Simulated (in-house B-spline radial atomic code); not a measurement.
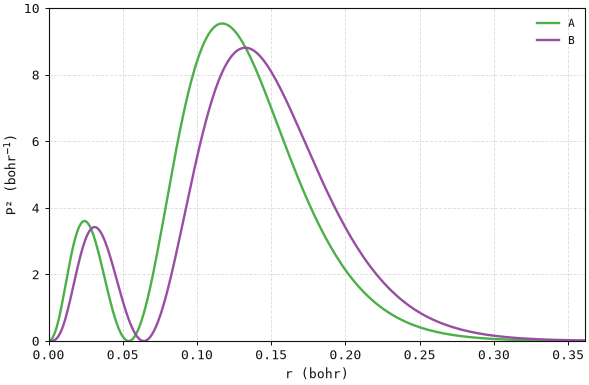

System: the Pu⁷⁹⁺ ion, configuration [Ne] 3s1 3p3 6d1 (open shells shared over both j by 2j + 1). The calculation used an in-house B-spline radial code at this level: Dirac-Hartree-Fock, average of configuration, Fermi nucleus, basis-set limit.

The plot shows the radial probability densities P² (large components) of 3p1/2 and 3p3/2.

> Which curve belongs to which orbital?

A is 3p1/2; B is 3p3/2. 3p1/2: outer maximum at 0.117 bohr, ⟨r⟩ = 0.124 bohr, 1 node, eigenvalue −12.04 keV; 3p3/2: outer maximum at 0.133 bohr, ⟨r⟩ = 0.139 bohr, 1 node, eigenvalue −10.86 keV.

Timing: the run behind this took 0.66 s of wall time on one thread (processor not recorded).
